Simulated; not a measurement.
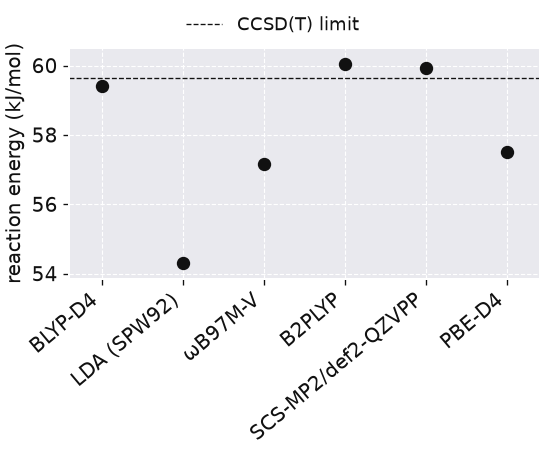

Electronic reaction energy of B₂SiNH₅ (B1NB[SiH2]1) + C₂H₇AlOS (C[CH2][Al]([OH])[SH]) → B₂SiNH₅O (O[SiH]1BNB1) + C₂H₇AlS (C[CH2][AlH][SH]) (SMILES in brackets) at several levels (functionals in def2-TZVPP unless a basis is named), isolated molecules at PBE0-D4 triple-zeta geometries, minima by their frequencies, no zero-point or thermal terms. The line is frozen-core CCSD(T) at the basis limit (MP2 extrapolated from triple and quadruple zeta, plus CCSD(T) less MP2 in a smaller set). B2PLYP holds a correlation term that converges slowly with the basis, so part of the distance to the limit is basis error. No dispersion term is added to B2PLYP. The distance of SCS-MP2/def2-QZVPP to the limit includes basis error.

What do zero-point energy and temperature add?

Zero-point change −1.9 kJ/mol; at 298.15 K and 1 bar the CCSD(T) limit plus thermal terms gives an enthalpy of reaction of 57.7 and a free energy of 56.6 kJ/mol (harmonic PBE0-D4 modes, ideal gas).

What range do the values span, the line included?

From 54.3 kJ/mol (LDA (SPW92)) to 60.1 kJ/mol (B2PLYP).

Known limits of this run: one conformer of each flexible molecule.
